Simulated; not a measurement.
# GaN (F-43m): Sn_Ga, q = +1

One charge state (+1) of a substitutional impurity in GaN (F-43m), run in a cell of 54 host atoms with 1 Ga taken out and 1 Sn put in.

Program: an electronic-structure code. Level of theory: plane-wave PAW DFT, r2SCAN; relaxation and single points of a defect supercell at fixed charge in a uniform background. Results are calculated unless marked as measured.

### 1. The structure

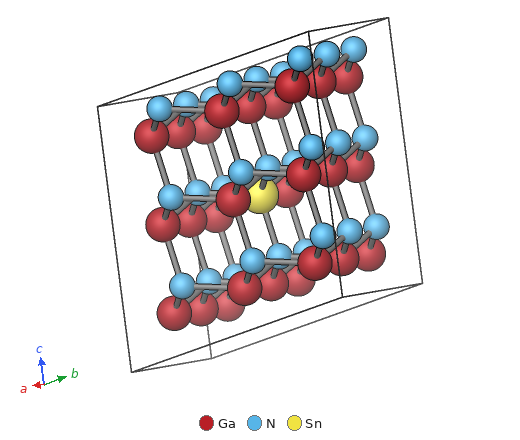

The cell as given, slightly off an axis (gallium red, nitrogen blue, tin yellow).

The cell holds 54 atoms: 26 Ga, 27 N and 1 Sn. Its edges and angles: a = 9.542 Å, b = 9.542 Å, c = 9.542 Å, α = 60.0°, β = 60.0°, γ = 60.0°. It derives from GaN (space group F-43m). Nearest the centre at fractional (0.333, 0.667, 0.667): Sn35 at 0.00 Å, N30 at 1.95 Å, N18 at 1.95 Å, N34 at 1.95 Å, N36 at 1.95 Å, Ga33 at 3.18 Å, Ga51 at 3.18 Å, Ga29 at 3.18 Å. The cell carries charge +1.

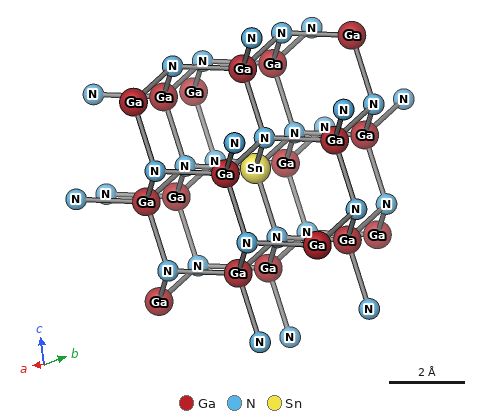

The atoms within 5 Å of the centre.

As a file:

```xyz
54
Lattice="0.0000 6.7473 6.7473 6.7473 0.0000 6.7473 6.7473 6.7473 0.0000" Properties=species:S:1:pos:R:3 pbc="T T T"
Ga    0.0000    0.0000    0.0000
N     1.1245    1.1245    1.1245
Ga    2.2491    2.2491    0.0000
N     3.3736    3.3736    1.1245
Ga    4.4982    4.4982    0.0000
N     5.6227    5.6227    1.1245
Ga    2.2491    0.0000    2.2491
N     3.3736    1.1245    3.3736
Ga    4.4982    2.2491    2.2491
N     5.6227    3.3736    3.3736
Ga    6.7473    4.4982    2.2491
N     7.8718    5.6227    3.3736
Ga    4.4982    0.0000    4.4982
N     5.6227    1.1245    5.6227
Ga    6.7473    2.2491    4.4982
N     7.8718    3.3736    5.6227
Ga    8.9964    4.4982    4.4982
N    10.1209    5.6227    5.6227
Ga    0.0000    2.2491    2.2491
N     1.1245    3.3736    3.3736
Ga    2.2491    4.4982    2.2491
N     3.3736    5.6227    3.3736
Ga    4.4982    6.7473    2.2491
N     5.6227    7.8718    3.3736
Ga    2.2491    2.2491    4.4982
N     3.3736    3.3736    5.6227
Ga    4.4982    4.4982    4.4982
N     5.6227    5.6227    5.6227
Ga    6.7473    6.7473    4.4982
N     7.8718    7.8718    5.6227
Ga    4.4982    2.2491    6.7473
N     5.6227    3.3736    7.8718
Ga    6.7473    4.4982    6.7473
N     7.8718    5.6227    7.8718
Sn    8.9964    6.7473    6.7473
N    10.1209    7.8718    7.8718
Ga    0.0000    4.4982    4.4982
N     1.1245    5.6227    5.6227
Ga    2.2491    6.7473    4.4982
N     3.3736    7.8718    5.6227
Ga    4.4982    8.9964    4.4982
N     5.6227   10.1209    5.6227
Ga    2.2491    4.4982    6.7473
N     3.3736    5.6227    7.8718
Ga    4.4982    6.7473    6.7473
N     5.6227    7.8718    7.8718
Ga    6.7473    8.9964    6.7473
N     7.8718   10.1209    7.8718
Ga    4.4982    4.4982    8.9964
N     5.6227    5.6227   10.1209
Ga    6.7473    6.7473    8.9964
N     7.8718    7.8718   10.1209
Ga    8.9964    8.9964    8.9964
N    10.1209   10.1209   10.1209
```

Known beforehand: the electronic dielectric constant, 6.00, and the static one, 10.56, computed on the host (DFPT, PBEsol, on the r2SCAN cell), and a cell off the functional's own equilibrium shifts the ionic part.

The cell's shortest repeat is 9.5 Å.

### 2. Relaxation, r2SCAN

Random displacements of about 0.05 Å break the site symmetry at the start, so that the relaxation can reach a distorted minimum if there is one. Forces are taken on a 2×2×2 shifted mesh. The cell holds 1 electron fewer than the neutral one, with a uniform background that keeps it neutral on the whole.

File qp1.relax/input.yaml:

```yaml
crystal:
  lattice:
    - [0.0, 2.24909694, 2.24909694]
    - [2.24909694, 0.0, 2.24909694]
    - [2.24909694, 2.24909694, 0.0]
  atoms:
    - { symbol: Ga, position: [0.0, 0.0, 0.0] }
    - { symbol: "N", position: [0.25, 0.25, 0.25] }
  supercell: [3, 3, 3]
  defects: [{ substitution: { at: 34, symbol: Sn } }]
total_charge: 1
basis:
  ecutwfc: 500
  xc_grid: 2
hamiltonian:
  xc: r2scan
  pseudopotentials: { kind: paw, paw: { folder: soft_1 } }
kpoints:
  mp_grid: { grid: [2, 2, 2], shift: [0.5, 0.5, 0.5] }
scf:
  occupations: { method: fixed }
  max_iter: 60
output:
  forces: true
  charged_corrections: { epsilon: 6.0, static_epsilon: 10.56 }
relax:
  f_tol: 0.02
  max_steps: 80
  random_displacement: { amplitude: 0.05, seed: 4355 }
checkpoint:
  write: "../qp1.relax.run"
  compress: false
  write_wavefunctions: true
  write_every: 100000
```

Command:

```sh
> dft run input.yaml --threads 4 --pin off --max-ram 7536MiB --backend cpu --events-out ev --progress --plain --runs-dir out
```

Numbers of over 12 decimals in the logs are rounded to 6 here.

The log of the run:

```text
[... repeated set-up lines and file paths are left out, and long positions are rounded to six places ...]
Engine: dft, aarch64-unknown-linux-gnu
Pseudopotentials: kind: paw
Pseudopotential: Ga, paw, valence charge 13, recommended cutoff 500 eV (meta_gga), soft_1/Ga.paw
Pseudopotential: N, paw, valence charge 5, recommended cutoff 500 eV (meta_gga), soft_1/N.paw
Pseudopotential: Sn, paw, valence charge 14, recommended cutoff 500 eV (meta_gga), soft_1/Sn.paw
Functional definition: r2SCAN
  parameter k0 = 0.174
  parameter k1 = 0.065
  parameter a1 = 4.9479
  exchange = r2scan_x(k0 = k0, k1 = k1, a1 = a1)
  correlation = r2scan_c
Crystal: 54 atoms, lattice volume = 614.353 Å³
Basis set: ecut = 500 eV, 15593 PW (Γ), exchange–correlation on 144×144×144 points (8 copies of the dense FFT grid, shifted against one another)
Bands: 297, of which v1, the nominal top of the filled ones, is band 243 counted from 1 (242 counted from 0)
Symmetry: 1 space group operations
k-points: 4 of 8 (time reversal used)
Non-local potential: Ga, projectors of the file, l = 0: 2, l = 1: 2, l = 2: 3, l = 3: 1
Non-local potential: N, projectors of the file, l = 0: 2, l = 1: 2, l = 2: 1
Non-local potential: Sn, projectors of the file, l = 0: 2, l = 1: 2, l = 2: 2, l = 3: 1
PAW form: soft (Blöchl's): semilocal exchange-correlation on the pseudo side does not see the compensation charge
PAW frozen core: Ga, regenerated for the run's functional (the file was generated under x = pbe(κ = 0.804, μ = 0.219515), c = pbe(β = 0.066725))
PAW frozen core: N, regenerated for the run's functional (the file was generated under x = pbe(κ = 0.804, μ = 0.219515), c = pbe(β = 0.066725))
PAW frozen core: Sn, regenerated for the run's functional (the file was generated under x = pbe(κ = 0.804, μ = 0.219515), c = pbe(β = 0.066725))
PAW one-centre angular grid: Ga, 590 points (default); XC on 160 Gauss nodes
PAW one-centre angular grid: N, 302 points (default); XC on 160 Gauss nodes
PAW one-centre angular grid: Sn, 590 points (default); XC on 160 Gauss nodes
Initial density: superposition of atomic densities (chi_scale 0.1, normalization cell, long waves kept (reshape's long-wave potential 0.04 eV rms))
Initial wavefunctions: pseudopotential atomic-orbital guess
Functional: x = r2scan, c = r2scan; τ floored in thin density (d = 2e-4 eV/Å³)
SCF iter   1: F=—  HF=-115033.842967 eV  |F-HF|=—  |Δ(HF+E_count)|=         —  Δρ=1.22e-1  dr2=7.29e1  dr2_τ=7.94e0  ethr=3.10e-3  ⟨swp⟩=5.0  Hψ=3330  notcnv=0  defer=203
preconditioner: auto → Resta (q_TF=auto, 2.624 Å⁻¹)  ε∞=4.3  [insulator: Δε(μ)=3.319 eV  Ē_g=18.128 eV  n_scr=168 (ndim 8)  ℏωp=33.0 eV  f_vac=0.000  ε∞_Penn≈4.3]
SCF iter   2: F=—  HF=-115017.356008 eV  |F-HF|=—  |Δ(HF+E_count)|=    1.65e1  Δρ=5.32e-2  dr2=1.01e1  dr2_τ=1.04e0  ethr=3.10e-3  ⟨swp⟩=3.0  Hψ=2280  notcnv=0  defer=205
SCF iter   3: F=—  HF=-115018.026439 eV  |F-HF|=—  |Δ(HF+E_count)|=   6.70e-1  Δρ=1.83e-2  dr2=1.63e0  dr2_τ=1.06e-1  ethr=2.07e-3  ⟨swp⟩=2.0  Hψ=1007  notcnv=0  defer=202
SCF iter   4: F=—  HF=-115017.927206 eV  |F-HF|=—  |Δ(HF+E_count)|=   9.92e-2  Δρ=4.17e-3  dr2=6.07e-2  dr2_τ=3.01e-3  ethr=3.36e-4  ⟨swp⟩=4.0  Hψ=1981  notcnv=0  defer=208
SCF iter   5: F=—  HF=-115017.968382 eV  |F-HF|=—  |Δ(HF+E_count)|=   4.12e-2  Δρ=1.35e-3  dr2=1.25e-2  dr2_τ=1.22e-3  ethr=1.25e-5  ⟨swp⟩=2.5  Hψ=2282  notcnv=0  defer=208
SCF iter   6: F=—  HF=-115017.964766 eV  |F-HF|=—  |Δ(HF+E_count)|=   3.62e-3  Δρ=3.69e-4  dr2=8.51e-4  dr2_τ=5.02e-5  ethr=2.56e-6  ⟨swp⟩=2.2  Hψ=1976  notcnv=0  defer=208
SCF iter   7: F=—  HF=-115017.964814 eV  |F-HF|=—  |Δ(HF+E_count)|=   4.78e-5  Δρ=1.04e-4  dr2=3.77e-5  dr2_τ=2.29e-6  ethr=1.75e-7  ⟨swp⟩=2.0  Hψ=2015  notcnv=0  defer=208
SCF iter   8: F=—  HF=-115017.964874 eV  |F-HF|=—  |Δ(HF+E_count)|=   5.99e-5  Δρ=5.51e-5  dr2=1.64e-5  dr2_τ=1.77e-6  ethr=2.06e-9  ⟨swp⟩=4.8  Hψ=4106  notcnv=0
SCF iter   9: F=-115017.964872 eV  HF=-115017.964873 eV  |F-HF|=8.40e-7  |Δ(HF+E_count)|=   8.75e-7  Δρ=1.85e-5  dr2=1.78e-6  dr2_τ=2.05e-7  ethr=2.06e-9  ⟨swp⟩=4.0  Hψ=4073  notcnv=0
SCF 1 converged in 9 iterations: F = -115017.964872 eV  dr2 = 1.78e-6
  greatest PAW one-centre occupation: 0.994 electrons in one spin orbital (limit 2), on the Ga atom at site 30 (counted from 0), in its partial waves of l = 2
relax step   1: F+E_penalty+E_count = -115017.96487193 eV  Δ(F+E_penalty+E_count) = +0.000e0 eV  max|allowed force component| = 2.288e0 eV/Å  Δτ_max = 0.0000 Å  (9 SCF iters, dr2 threshold 1.00e-5 eV, accepted)
[... the SCF cycles and remarks between the steps are left out from here to the last step ...]
relax step   2: F+E_penalty+E_count = -115019.61343368 eV  Δ(F+E_penalty+E_count) = -1.649e0 eV  max|allowed force component| = 8.679e-1 eV/Å  Δτ_max = 0.1089 Å  (7 SCF iters, dr2 threshold 1.00e-4 eV, accepted)
relax step   3: F+E_penalty+E_count = -115019.94806439 eV  Δ(F+E_penalty+E_count) = -3.346e-1 eV  max|allowed force component| = 1.322e-2 eV/Å  Δτ_max = 0.0410 Å  (6 SCF iters, dr2 threshold 4.71e-5 eV, accepted)
iter 1 solved again at ethr=1.24e-9 eV; its pass at ethr=3.10e-3 eV (dr2=6.05e-6 eV) is discarded
SCF iter   1: F=—  HF=-115019.948068 eV  |F-HF|=—  |Δ(HF+E_count)|=         —  Δρ=3.26e-5  dr2=6.05e-6  dr2_τ=4.99e-7  ethr=1.24e-9  ⟨swp⟩=1.0  Hψ=3004  notcnv=0  defer=208
SCF iter   2: F=—  HF=-115019.948068 eV  |F-HF|=—  |Δ(HF+E_count)|=   5.80e-7  Δρ=1.64e-5  dr2=1.62e-6  dr2_τ=7.97e-8  ethr=1.24e-9  ⟨swp⟩=2.0  Hψ=1935  notcnv=0  defer=208
SCF iter   3: F=—  HF=-115019.948068 eV  |F-HF|=—  |Δ(HF+E_count)|=   5.61e-7  Δρ=1.05e-5  dr2=6.69e-7  dr2_τ=1.10e-8  ethr=3.33e-10  ⟨swp⟩=3.0  Hψ=2069  notcnv=0  defer=208
SCF iter   4: F=-115019.948069 eV  HF=-115019.948069 eV  |F-HF|=7.16e-9  |Δ(HF+E_count)|=   4.03e-7  Δρ=2.00e-6  dr2=2.14e-8  dr2_τ=3.15e-9  ethr=2.06e-11  ⟨swp⟩=2.0  Hψ=4115  notcnv=0
SCF 4 converged in 4 iterations: F = -115019.948069 eV  dr2 = 2.14e-8
relax step   4: F+E_penalty+E_count = -115019.94806877 eV  Δ(F+E_penalty+E_count) = -4.387e-6 eV  max|allowed force component| = 1.319e-2 eV/Å  Δτ_max = 0.0000 Å  (4 SCF iters, accepted)
NSCF: frozen V_eff on 4 k-points
the band table was solved once a step of the walk had ended and its energy, with any forces and stress, was formed, with the checks that follow a solve (4784 applications of the Hamiltonian). They found nothing against the state; [...]
iter 1 solved again at ethr=4.42e-12 eV; its pass at ethr=3.10e-3 eV (dr2=2.15e-8 eV) is discarded
SCF iter   1: F=—  HF=-115019.948069 eV  |F-HF|=—  |Δ(HF+E_count)|=         —  Δρ=2.00e-6  dr2=2.14e-8  dr2_τ=3.15e-9  ethr=4.42e-12  ⟨swp⟩=1.0  Hψ=3304  notcnv=0
SCF iter   2: F=-115019.948069 eV  HF=-115019.948069 eV  |F-HF|=2.49e-9  |Δ(HF+E_count)|=  5.82e-10  Δρ=8.23e-7  dr2=3.92e-9  dr2_τ=3.85e-10  ethr=4.41e-12  ⟨swp⟩=3.0  Hψ=3120  notcnv=0
SCF 5 converged in 2 iterations: F = -115019.948069 eV  dr2 = 3.92e-9
NSCF: frozen V_eff on 4 k-points
the band table was solved once a step of the walk had ended and its energy, with any forces and stress, was formed, with the checks that follow a solve (3608 applications of the Hamiltonian). They found nothing against the state; [...]
SCF converged after 2 iterations
Free energy (F): -115019.948069 eV
Harris-Foulkes:  -115019.948069 eV  (|F-HF|=2.49e-9)
Internal energy: -115019.948069 eV  (E = F + TS)
E sigma→0 (E₀):  -115019.948069 eV
Fermi energy:    9.588042 eV
--- Per-component energies (eV) ---
  E_band       = -372.935739
  E_kinetic    = 6545.227629
  E_local      = -37627.809171  (includes V_loc(G=0)·N_el)
  E_nonlocal   = -1198.785613
  E_hartree    = 23807.040345
  E_xc         = -3179.032382
  E_vxc        = -3798.016239  (∫ρ·V_xc dr)
  E_paw        = -60205.081032  (= ΣΔE_a)
  E_vpaw       = -12115.392620  (= ΣTr[D̂ρ^β])
  E_aug_tail   = 0.000566  (compensation charges beyond the density's cutoff)
  E_vtau       = 207.759248  (kinetic-family band-sum trace: ∫τ·v_τ [+ j·A + Jᵃ·Aᵃ] dr)
  E_ewald      = -43144.465783
  E_core_change = -17.042627  (= ΣΔE_core)
  E_smearing   = -0.000000  (= −TS)
  E_closure    = 0.000000  (closes the sum)
  E_deformation_potential = 18.315397  (in the stress; not in F)
  Σ components = -115019.948069   (vs F -115019.948069, Δ=0.00e0)
--- Forces (eV/Å), atoms counted from 1 ---
  atom   1  Ga     0.00443607     0.00053778    -0.00146258
  atom   2  N     -0.00176995     0.00039267     0.00573359
  [... 14 atoms left out ...]
  atom  17  Ga    -0.00381542    -0.00737686    -0.01307317
  atom  18  N     -0.00690737     0.00147537     0.00407978
  [... 6 atoms left out ...]
  atom  25  Ga     0.00757214     0.00367852    -0.00960313
  [... 3 atoms left out ...]
  atom  29  Ga    -0.01258146    -0.00730708    -0.00940616
  atom  30  N      0.00342913    -0.00881941     0.00711198
  [... 2 atoms left out ...]
  atom  33  Ga    -0.00995960    -0.01205304    -0.00798223
  atom  34  N      0.00712621     0.00254946    -0.00361105
  atom  35  Sn     0.00247723    -0.00384156    -0.00070164
  atom  36  N     -0.00417371     0.00195042    -0.00359495
  [... 10 atoms left out ...]
  atom  47  Ga    -0.00569551     0.00700315     0.00040480
  [... 7 atoms left out ...]
  max |Σ_I F_I| component: 6.25e-3 eV/Å
--- Charged-cell corrections in eV (Makov–Payne, q = +1.000 e, ε = 10.560) ---
  F (periodic)     = -115019.948069  (uncorrected; the corrections below are reported, never added to it)
  E_corr1          = +0.231646  (monopole, q²α_M/2εL)
  F Makov-Payne    = -115019.716423  (F + E_corr1; no measured alignment; for a localised charge, not one spread in a band: unchecked)
  no potential alignment in this run, which stands beside a crystal: run the host's input off dft write-host-input, and read the two finished runs by dft place-levels (neither reads a slab, a wire or a sheet, whose cell leaves a vacuum)
--- Band table (eV) ---
  k-point 0: bands = ["-11.9756", "-11.9755", "-11.9754", "-11.7109", [... 289 left out ...] "18.8922", "19.0780", "19.2359", "20.1546"]
  k-point 1: bands = ["-11.9756", "-11.9755", "-11.9753", "-11.7109", [... 289 left out ...] "18.6640", "18.7624", "19.2934", "19.5198"]
  [... further k-points left out ...]
--- Relaxed structure (4 steps of the walk, 4 accepted, 0 SCFs on fresh bases) ---
  F+E_penalty+E_count = -115019.94806877 eV   max|allowed force component| = 1.319e-2 eV/Å
  atoms:
    - { symbol: Ga, position: [-0.000994, -0.000103, 0.000922] }
    - { symbol: N, position: [0.082805, 0.082810, 0.083835] }
    [... 14 atoms left out ...]
    - { symbol: Ga, position: [-0.004078, 0.665317, 0.666250] }
    - { symbol: N, position: [0.071076, 0.753374, 0.754402] }
    [... 6 atoms left out ...]
    - { symbol: Ga, position: [0.331928, 0.329200, 0.005859] }
    [... 3 atoms left out ...]
    - { symbol: Ga, position: [0.331855, 0.329258, 0.666363] }
    - { symbol: N, position: [0.420084, 0.404243, 0.754502] }
    [... 2 atoms left out ...]
    - { symbol: Ga, position: [0.331941, 0.665199, 0.330320] }
    - { symbol: N, position: [0.420119, 0.753261, 0.405413] }
    - { symbol: Sn, position: [0.332897, 0.666046, 0.667219] }
    - { symbol: N, position: [0.420066, 0.753410, 0.754496] }
    [... 10 atoms left out ...]
    - { symbol: Ga, position: [0.671490, 0.329233, 0.666264] }
    [... 7 atoms left out ...]
```

Run time: 3.9 min. Hardware: 4 threads of Arm Neoverse V2, shared host; peak memory 5.2 GiB.

Step by step:

| step | energy less that of the first step (eV) | largest force component (eV/Å) |
| --- | --- | --- |
| 1 | 0.0000 | 2.2880 |
| 2 | -1.6486 | 0.8679 |
| 3 | -1.9832 | 0.0132 |
| 4 | -1.9832 | 0.0132 |

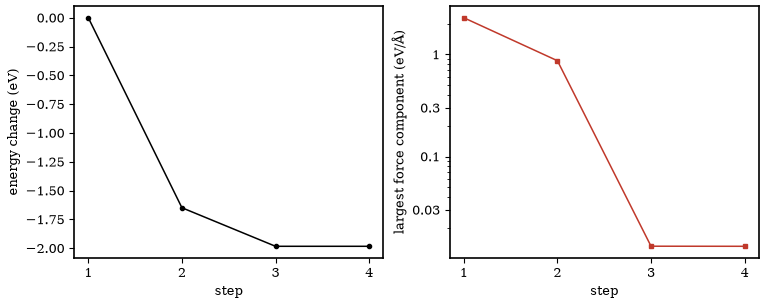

Energy and largest force along the relaxation.

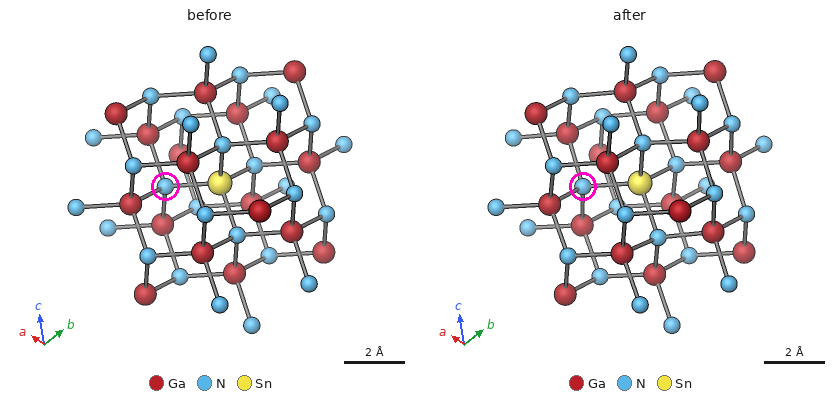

Before and after: the atoms that start within 5 Å of the centre. N30, which moves most, is ringed if it is among them.

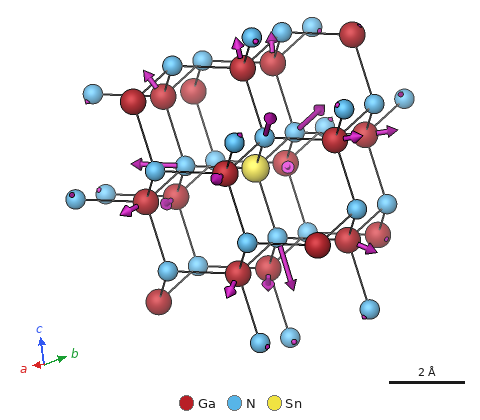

Displacements in the relaxation from the typed sites near the centre, exaggerated, the mean shift taken out; the longest in the cell stands for 0.09 Å.

The atoms that moved most (Å, from the sites as typed, ahead of the random displacement, the mean shift of all atoms taken out):

| atom | dx | dy | dz | length |
| --- | --- | --- | --- | --- |
| N30 | -0.053 | 0.054 | -0.053 | 0.093 |
| N36 | 0.053 | 0.053 | 0.053 | 0.093 |
| N34 | -0.054 | -0.052 | 0.053 | 0.092 |
| N18 | 0.053 | -0.053 | -0.053 | 0.091 |
| Ga53 | -0.011 | 0.030 | 0.030 | 0.045 |
| Ga51 | -0.030 | 0.012 | 0.030 | 0.044 |
| Ga47 | -0.030 | 0.030 | 0.012 | 0.044 |
| Ga31 | 0.030 | 0.030 | -0.012 | 0.044 |

The largest force component ends at 0.0132 eV/Å, within the tolerance of 0.02 eV/Å. The energy fell by 1.98 eV, counted from the randomly displaced start.

Neighbours of Sn35 at the end:

| atom | distance (Å) |
| --- | --- |
| N30 | 2.040 |
| N34 | 2.040 |
| N36 | 2.040 |
| N18 | 2.040 |
| Ga47 | 3.222 |
| Ga13 | 3.223 |
| Ga29 | 3.223 |
| Ga25 | 3.223 |
| Ga23 | 3.223 |
| Ga21 | 3.223 |
| Ga53 | 3.223 |
| Ga31 | 3.223 |
| Ga51 | 3.223 |
| Ga33 | 3.223 |
| Ga17 | 3.224 |
| Ga5 | 3.224 |

(Part 1 of 2 ends here.)

[Logs are printed without paths, hosts, clocks, repeated set-up lines and the standing remarks that a program may print on its own settings, such as how far it seeks lower states.]

[Hosts, paths, dates, database ids (printed as entryN), source tags and the programs' standing remarks are cut or masked in the printed files.]

[A defect's name tells the site on which it was built; relaxed atoms can leave that site.]

[For some hosts the program warned that the k-mesh of the response run may be too coarse for force constants and the static dielectric constant; such warnings are not shown here.]
